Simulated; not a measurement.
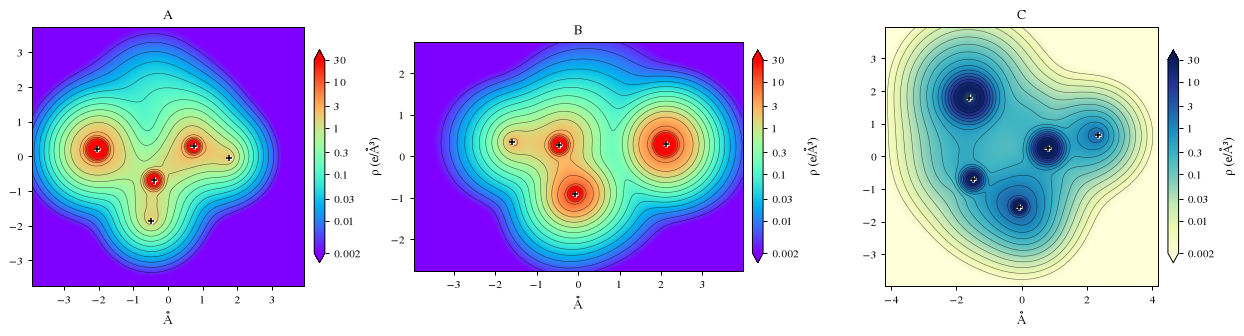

The electron density of 3 systems, each on a plane through atoms (crosses mark nuclei in the plane).

The calculation used an electronic-structure code, isolated molecule in a Gaussian basis; Kohn-Sham density functional theory, functional PBE0.

System 1: CHKO (SMILES [CH+]1[O][K-]1), the molecular plane. Geometry: PBE0-D4/def2-TZVP.

```xyz
4

C     0.3897   -1.9017    2.4660
K    -1.8283   -3.1819    2.2384
O    -0.2949   -1.3262    1.6012
H     1.3931   -1.3863    2.6201
```

System 2: CH₃BClSn (charge +1), the plane of atoms C1, B2 and Cl3. Geometry: r2SCAN-D4/def2-SVP; core potentials replace the inner electrons of Sn.

```xyz
7

C    -0.1747    0.6178    0.9865
B     0.6314   -0.5546    0.4770
Cl    2.3336    0.0060   -0.0575
Sn    0.6473    2.0115   -0.5763
H    -1.2521    0.5180    1.1746
H     0.3236    1.1759    1.8088
H     0.3501   -1.6643    0.1366
```

System 3: CH₅AlBeSn, the plane of atoms Al2, C1 and Be3. Geometry: r2SCAN-D4/def2-SVP; core potentials replace the inner electrons of Sn.

| atom | x (Å) | y (Å) | z (Å) |
| --- | --- | --- | --- |
| C | -0.8700 | -1.8942 | -0.1626 |
| Al | -2.2212 | -1.2289 | -1.4734 |
| Be | 0.2276 | -1.6421 | -1.3785 |
| Sn | -0.4081 | -0.7614 | -3.6395 |
| H | -3.7907 | -1.0324 | -1.3321 |
| H | -1.8467 | -1.9710 | -3.0469 |
| H | -1.5128 | 0.1766 | -2.3043 |
| H | -0.8469 | -1.2527 | 0.7388 |
| H | -1.1064 | -2.9286 | 0.1521 |

**Match each panel to its system.**

Panel A is system 2, CH₃BClSn: the plane holds C, B, Cl and H. C–B (1.51 Å): ρ is about 1.6 e/Å³ halfway. Panel B is system 1, CHKO: the plane holds C, K, O and H. C–O (1.24 Å): ρ at the midpoint is about 3.1 e/Å³. Panel C is system 3, CH₅AlBeSn: the plane holds C, Al, Be, Sn and H. C–Be (1.66 Å): ρ at the midpoint is about 1 e/Å³.

Cost: 3 timed runs behind this (inputs of 4 to 9 atoms) took 8.4 to 28 s of wall time each, on one thread of Intel Xeon at 2.5 GHz (Skylake/Cascade Lake). Launch command: `dft run input.yaml --threads 1 --pin off --max-ram 2610MiB --events-out events.jsonl --progress --plain --runs-dir runs`. The hosts were shared, and the program was a development build.
